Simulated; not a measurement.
# A ladder of settings on twisted graphene double bilayer, 21.79° (56 atoms), part 3 of 3

Aim: see how far forces and energy of twisted graphene double bilayer, 21.79° (56 atoms) move when the settings change, and what each change costs.

Kohn-Sham DFT, PBE+D3(BJ), PAW (set soft_2), plane waves.

The cell: 56 C. The cell is under 6 Å thick along two periodic directions.

So far. Step 6 (K-mesh 4×4×1): Forces differ from the reference by 14 meV/Å r.m.s.; the energy by -10 meV/atom. It took 33 s and 8 cycles; the reference's time can't be set against it, since the two runs asked for unlike analyses. Step 7 (Other settings): Forces differ from the reference by 0.035 meV/Å r.m.s.; the energy by +0.20 meV/atom. It took 34 s and 40 cycles; the reference's time can't be set against it, since the two runs asked for unlike analyses.

## 9. The reference in detail (continued)

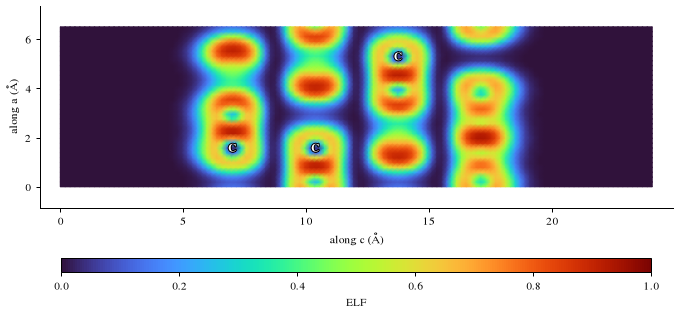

ELF in the ca plane at fractional y = 0.048, with atoms of C within 0.2 Å of it. It is the smooth field of the valence electrons, not physical close to the nuclei.

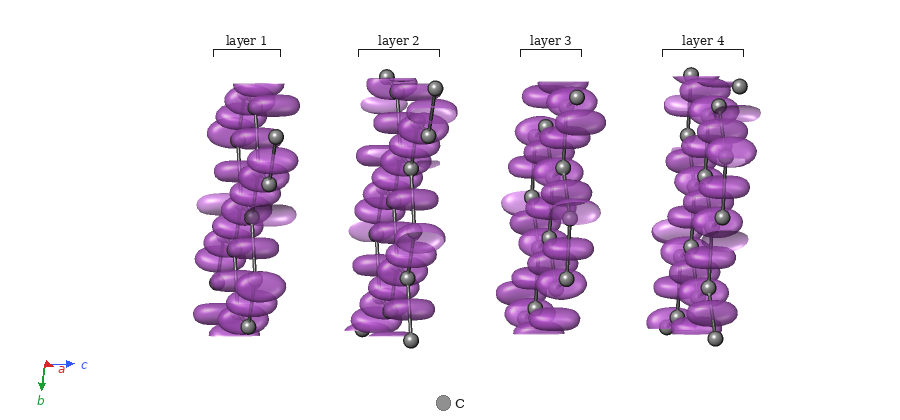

Surface of ELF = 0.85. Bonds to atoms that aren't drawn are left out.

Intrinsic-atomic-orbital charges run from -0.00 to +0.00 e. Within 0.4 eV of the Fermi level the largest share is C p (100 % of the projected weight). The potential stands 4.25 eV above the Fermi level over the upper face and 4.25 eV under the lower one, a reading of the work function, with no dipole correction.

## 10. Structure statistics

Bonds and neighbours are counted at the geometry of the runs.

Normalised to the volume that the atoms fill. Pair distribution function in bins of 0.2 Å:

| r (Å) | total |
| --- | --- |
| 1.40 | 4.67 |
| 1.60 | 0.00 |
| 1.80 | 0.00 |
| 2.00 | 0.00 |
| 2.20 | 0.00 |
| 2.40 | 3.10 |
| 2.60 | 0.00 |
| 2.80 | 1.19 |
| 3.00 | 0.00 |
| 3.20 | 0.00 |
| 3.40 | 0.29 |
| 3.60 | 1.28 |
| 3.80 | 1.56 |
| 4.00 | 0.12 |
| 4.20 | 1.71 |
| 4.40 | 0.92 |
| 4.60 | 0.22 |
| 4.80 | 0.15 |
| 5.00 | 2.04 |
| 5.20 | 0.85 |
| 5.40 | 0.47 |
| 5.60 | 0.42 |
| 5.80 | 0.16 |
| 6.00 | 0.30 |
| 6.20 | 1.45 |
| 6.40 | 0.07 |
| 6.60 | 1.35 |
| 6.80 | 0.29 |

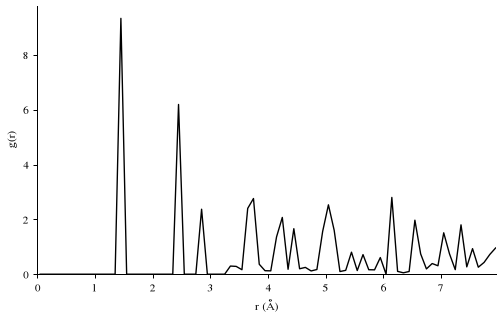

Pair distribution functions.

Bonds by pair of elements; cutoffs follow the first minimum of g(r), held within bounds set by covalent radii, and pairs that aren't listed don't count as bonded:

| pair A-B | cutoff (Å) | bonds | mean length (Å) | spread (Å) | shortest (Å) | B about A | A about B |
| --- | --- | --- | --- | --- | --- | --- | --- |
| C-C | 1.82 | 84 | 1.42 | 0 | 1.42 | 3 | 3 |

How many atoms have how many bonded neighbours:

| element | mean | 3 |
| --- | --- | --- |
| C | 3 | 56 |

Counting bonds as in the table, all C atoms have 3 bonded neighbours.

Local excerpt of 13 atoms (numbers count through the whole input) about C19, which bears the longest force; x, y, z are measured from there.

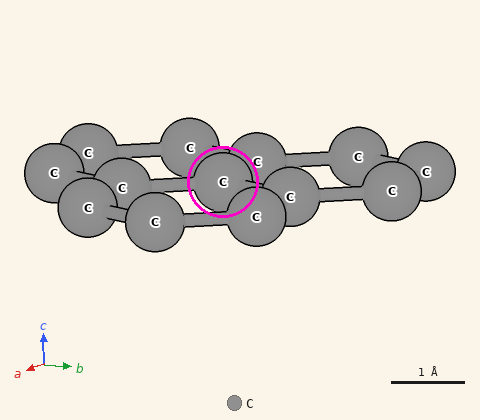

The atoms of the table, within 2.8 Å (arrows a, b, c point along x, y, z); some may hide others; the central atom is ringed.

| atom | x | y | z | distance (Å) | bonds | intrinsic-atomic-orbital charge (e) | Fx | Fy | Fz (eV/Å) |
| --- | --- | --- | --- | --- | --- | --- | --- | --- | --- |
| C19 | 0.00 | 0.00 | 0.00 | 0.00 | 3 | 0.00 | 0.000 | 0.000 | -0.071 |
| C22 | 0.46 | 1.34 | 0.00 | 1.42 | 3 | 0.00 | -0.012 | 0.000 | 0.011 |
| C16 | -1.39 | -0.27 | 0.00 | 1.42 | 3 | 0.00 | 0.006 | -0.011 | 0.011 |
| C20 | 0.93 | -1.07 | 0.00 | 1.42 | 3 | 0.00 | 0.006 | 0.010 | 0.011 |
| C15 | -2.32 | 0.81 | 0.00 | 2.46 | 3 | 0.00 | -0.019 | -0.013 | -0.062 |
| C27 | -1.86 | -1.61 | 0.00 | 2.46 | 3 | 0.00 | 0.000 | 0.011 | -0.059 |
| C25 | 1.86 | 1.61 | 0.00 | 2.46 | 3 | 0.00 | -0.002 | 0.023 | -0.062 |
| C21 | -0.46 | 2.42 | 0.00 | 2.46 | 3 | 0.00 | 0.009 | -0.006 | -0.059 |
| C17 | 0.46 | -2.42 | 0.00 | 2.46 | 3 | 0.00 | 0.021 | -0.010 | -0.062 |
| C23 | 2.32 | -0.81 | 0.00 | 2.46 | 3 | 0.00 | -0.010 | -0.005 | -0.059 |
| C26 | 2.79 | 0.54 | 0.00 | 2.84 | 3 | 0.00 | 0.022 | 0.003 | 0.019 |
| C18 | -1.86 | 2.15 | 0.00 | 2.84 | 3 | 0.00 | -0.014 | 0.017 | 0.019 |
| C28 | -0.93 | -2.68 | 0.00 | 2.84 | 3 | 0.00 | -0.008 | -0.021 | 0.019 |

The column of bonds counts only the pairs C-C within 1.82 Å; other neighbours, such as metal atoms beside each other in a compound, aren't counted, and periodic images can show an atom twice.

## 11. Outcome

| Item | Value |
| --- | --- |
| free energy per atom | -251.0600 eV/atom |
| r.m.s. force component | 0.02493 eV/Å |
| potential in mid-vacuum, over the Fermi level | 4.254 eV |
| wall time of the 6 DFT runs | 3 min |

**Reading.** Among the changes of functional, dispersion, potentials or spin set against this reference, functional BLYP+D3(BJ) moves the forces most, by 9.3 meV/Å r.m.s. Among numerical settings the shift of the forces runs from 0.035 meV/Å (scf.initial_density.chi_scale = 0.3, scf.occupations.method = "methfessel_paxton" and scf.occupations.width = 0.005) to 14 meV/Å (k-mesh 4×4×1).

In the run with isolated slab (cell lengthened by the program): the potential stands 4.25 eV above the Fermi level over the upper face and 4.25 eV under the lower one, a reading of the work function. In the reference run: no gap is quoted, since levels at the Fermi energy are partly filled. The potential stands 4.25 eV above the Fermi level over the upper face and 4.25 eV under the lower one, a reading of the work function, with no dipole correction. Counting bonds as in the table, all C atoms have 3 bonded neighbours.

Measured cost of this study's runs, whether or not they are used above (SCF and DOS, C, 56 atoms, cutoff 420 eV), all on 4 threads of Arm Neoverse V2, shared host:

| level | k-mesh | runs | wall time |
| --- | --- | --- | --- |
| PBE+D3(BJ) | 3×3×1 | 3 | 22 to 49 s each |
| PBEsol+D3(BJ) | 3×3×1 | 1 | 20 s |
| BLYP+D3(BJ) | 3×3×1 | 1 | 22 s |
| PBE+D3(BJ) | 4×4×1 | 1 | 33 s |

[Hosts, paths, dates, database ids (printed as entryN), source tags and the programs' standing remarks are cut or masked in the printed files.]
